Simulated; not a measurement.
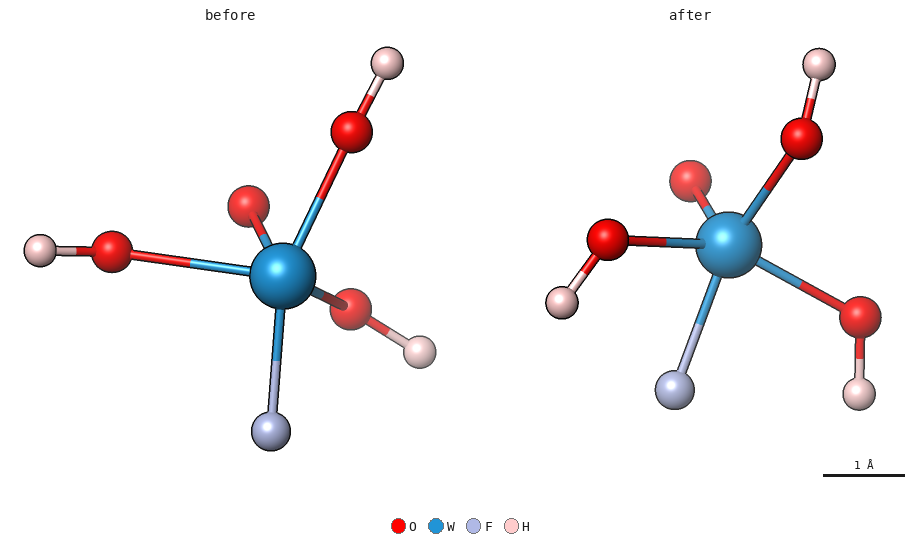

The structure of WH₃O₄F (coarse preliminary run) before (left) and after (right) a relaxation, at one scale.

Style: ball-and-stick. Shown from a free direction.

The start comes from a force field.

Method: RKS PBE-D4/def2-SVP. Settings: force threshold 0.03 eV/Å; at most 200 steps.

> Summarise the run.

The largest move after the best rigid fit is that of the F atom, 1.33 Å. Largest moves by element: F 1.33 Å, H 1.09 Å, W 1.08 Å, O 0.94 Å. Some distances before and after: O–W 2.304 → 1.914 Å, O–W 2.231 → 1.912 Å, O–W 1.912 → 1.710 Å, O–W 1.992 → 1.887 Å. Bond angles that change, for instance: O–W–O 51.4° → 106.3°, O–W–O 97.3° → 145.0°, W–O–H 178.1° → 130.9°. Over 27 accepted moves (31 points after the start) the energy falls by 250.5 kcal/mol. The largest force component goes from 12 to 0.0098 eV/Å. The line search rejected the trial steps at points 20, 22, 26, 30 of the run, counted from 0. The forces were under the threshold at step 23 (counted from 0), but the run went on from there. Cost: 34 s on 4 threads of Intel Xeon Platinum 8488C (shared host).
